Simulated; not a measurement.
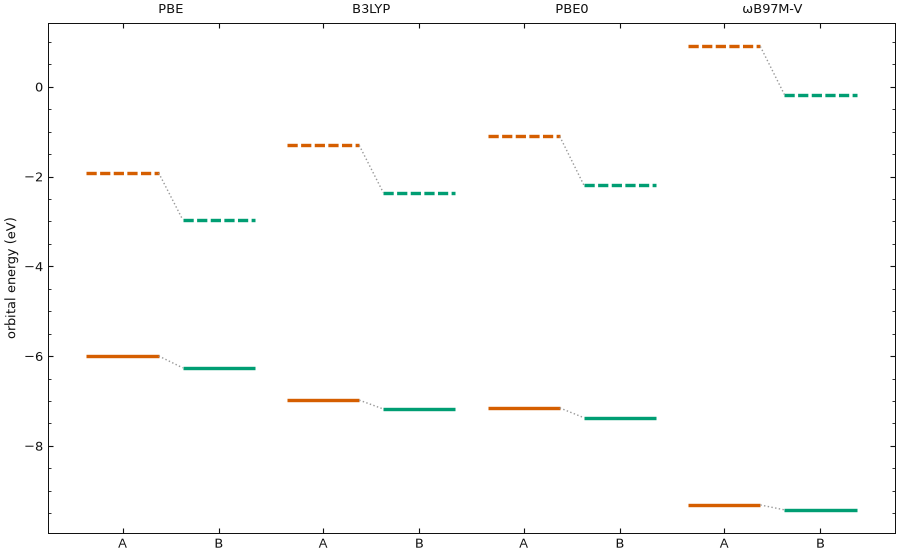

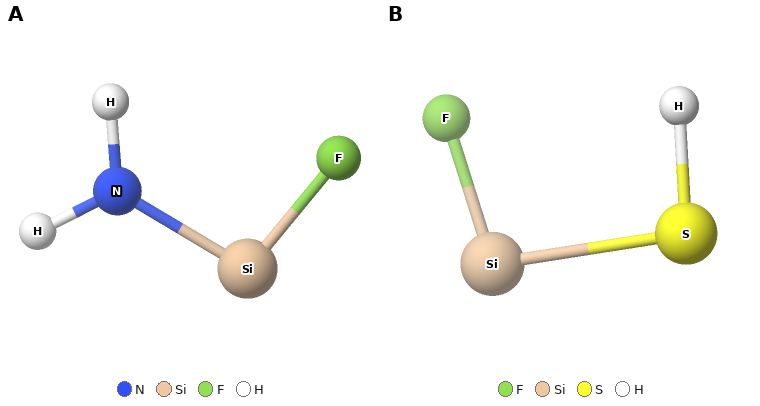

One change: A, SiNH₂F (SMILES N[Si]F), becomes B, SiHSF (SMILES F[Si]S). NH₂ on Si is replaced by SH. HOMO (solid) and LUMO (dashed) computed in def2-TZVPP at PBE0-D4/def2-TZVP geometries, both minima by their frequencies, gas phase. Empty levels above zero depend strongly on the basis.

### What does the change do to HOMO and LUMO?

PBE: the HOMO falls by 0.27 eV, the LUMO falls by 1.04 eV, and the separation goes from 4.08 to 3.30 eV. B3LYP: the HOMO falls by 0.20 eV, the LUMO falls by 1.05 eV, and the separation goes from 5.68 to 4.82 eV. PBE0: the HOMO falls by 0.22 eV, the LUMO falls by 1.08 eV, and the separation goes from 6.05 to 5.18 eV. ωB97M-V: the HOMO falls by 0.11 eV, the LUMO falls by 1.07 eV, and the separation goes from 10.21 to 9.25 eV.

### Do the functionals agree on the effect?

They agree on the direction for both levels; the HOMO shift lies between −0.27 and −0.11 eV and the LUMO shift between −1.08 and −1.04 eV, while the separations themselves differ by up to 6.1 eV between functionals.
